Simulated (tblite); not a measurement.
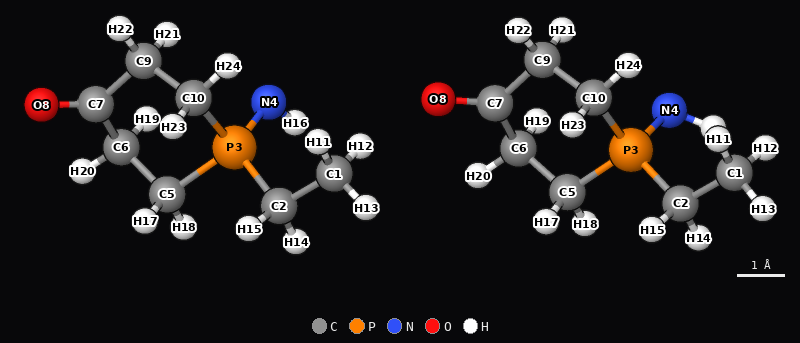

Two geometries of C$_{7}$H$_{14}$NOP, drawn at one scale. One is the start of a relaxation, the other its converged end. The picture is a ball-and-stick view, seen from a free direction.

All numbers below come from GFN2-xTB geometry optimisation, gas phase in tblite 0.8.0. 

**Which one is relaxed?**

The left one is the relaxed one. The largest move after the best rigid fit is that of H16, 0.58 Å. By element the largest moves are H 0.58 Å, N 0.26 Å, O 0.15 Å, P 0.11 Å, C 0.10 Å. Among the contacts that change: P3–N4 1.701 → 1.555 Å, C2–P3 1.780 → 1.860 Å, P3–C10 1.772 → 1.824 Å, C7–O8 1.246 → 1.205 Å. Among the angles between lasting bonds that change: N4–P3–C5 109.3° → 118.8°, C2–P3–N4 112.5° → 120.7°, P3–N4–H16 109.9° → 116.1°. Groups turn about P3–N4 by about 45°. After 67 geometry steps the energy has fallen by 20.4 kcal/mol.

Cost: the GFN2-xTB geometry optimisation behind this (24 atoms in its input) needed 0.65 s on one thread of Arm Neoverse V1, with a peak memory of 0.18 GiB. The host was shared, so the time is rough.
